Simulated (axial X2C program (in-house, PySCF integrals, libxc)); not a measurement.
# TeP⁺: relativistic diatomic calculation

System: TeP⁺, single determinant with Ω = 3 (not the lowest found). The distance is the PBE0 minimum at charge 1.
Method: expectation values, HF and Kohn-Sham, two-component X2C with atomic mean-field Coulomb and Gaunt terms, Te dyall-cv3z, P dyall-v3z (cores contracted) (axial X2C program (in-house, PySCF integrals, libxc)).

### Input file
```
{"zs": [52, 15], "q": 1, "bas": ["dyall-cv3z", "dyall-v3z"], "r0": 2.3, "levels": ["PBE0", "HF", "LDA", "r2SCAN", "BHandHLYP"], "nst": 3}
```

The line is the task of a batch: nuclear charges, charge, bases, the levels to run, a first guess of the distance and further settings. This report covers the levels named above. The log is that of the reference distance, started from orbitals converged before.

Hardware: 1 thread of Arm Neoverse V1, 112 GiB of memory available, shared host.

Launched within a batch (the task file carries these settings):
```bash
python <driver script> task.json out
```

### Output
```
two-component X2C + atomic mean field  PBE0
basis functions 170  fitting functions 922  grid points 5079
iter        total energy     max residual
   1      -7132.253074318     5.79e-06
   2      -7132.253074322     4.37e-06
   3      -7132.253074323     3.93e-06
converged
one-electron -10148.77325706  Coulomb 3030.05427956  exact exchange -49.29256441  xc functional -150.88786216  nuclear repulsion 190.73855107  atomic mean-field constant -4.09222131
```

### Expectation values by level of theory

```
                                             quantity   PBE0     HF    LDA  r2SCAN  BHandHLYP
effective field for an electron dipole moment (GV/cm)   1.45   1.86  0.736    1.85       1.48
           field gradient at the first nucleus (a.u.)  −3.23  −2.52  −3.38   −3.38      −2.97
          field gradient at the second nucleus (a.u.)  −1.25  −1.45  −1.17   −1.19      −1.38
                           A∥/gI, first nucleus (MHz)    373    378    389     391        385
                          A∥/gI, second nucleus (MHz)   87.0   74.0   93.8    93.5       98.1
```

Each column comes from one determinant with 2 or more unpaired spinors, which can mix states, in a basis with contracted cores. The levels disagree widely: the effective field runs from 0.736 to 1.86 GV/cm. They may not all have settled in the same state, and these values aren't reliable properties of the molecule.

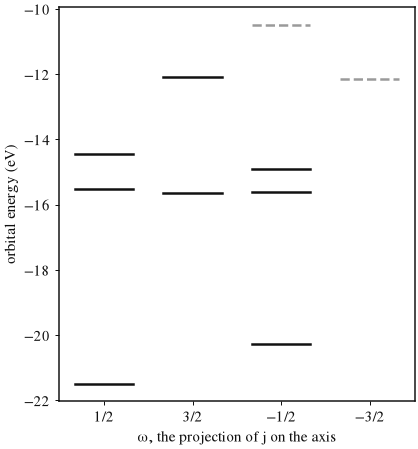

Figure 1. Orbital energies (PBE0) near the frontier at 2.16 Å, filled (solid) and empty (dashed). The highest filled spinor (3/2; 46 % Te p, 45 % P p) lies at −12.08 eV, the lowest empty one (−3/2; 56 % Te p, 38 % P p) at −12.15 eV.

### Results in brief

```
   quantity                                            value
    outcome  converged; the levels of theory disagree widely
  wall time                                            3.3 s
peak memory                                         0.32 GiB
```
